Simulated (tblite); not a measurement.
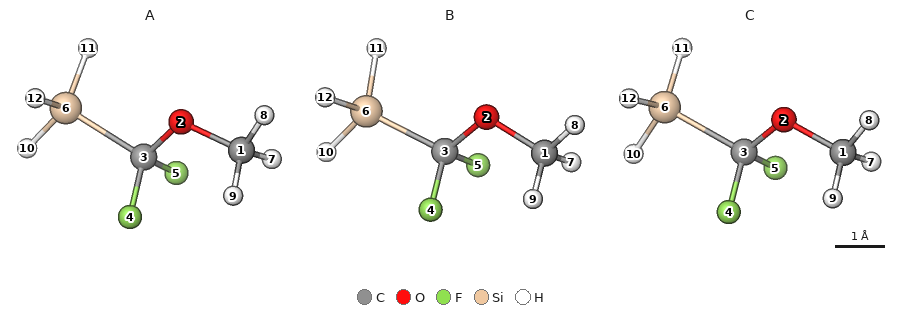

3 geometries from one relaxation of C2H6F2OSi, in shuffled order. The picture is a ball-and-stick view, seen at a tilt.

All numbers below come from GFN2-xTB geometry optimisation, gas phase in tblite 0.8.0. 

### Order the frames from highest to lowest energy.

B, C, A. They are steps 0, 13, 38, at +30.9 kJ/mol, +2.66 kJ/mol relative to the last. The energy falls by 30.9 kJ/mol in 38 geometry steps. The largest move after the best rigid fit is that of H8, 0.30 Å. By element the largest moves are H 0.30 Å, O 0.19 Å, F 0.19 Å, C 0.14 Å, Si 0.08 Å. Among the contacts that change: O2–C3 1.422 → 1.344 Å, C3–Si6 1.875 → 1.935 Å, Si6–H10 1.496 → 1.460 Å, Si6–H11 1.494 → 1.458 Å. Bond angles that change, for instance: O2–C3–Si6 117.2° → 108.3°, C3–Si6–H11 112.3° → 105.2°, H10–Si6–H11 106.3° → 113.1°.

Timing: the GFN2-xTB geometry optimisation behind this (12 atoms in its input) took 0.17 s (wall time) on one thread of Arm Neoverse V1, with a peak memory of 0.18 GiB. The host was shared with other jobs.
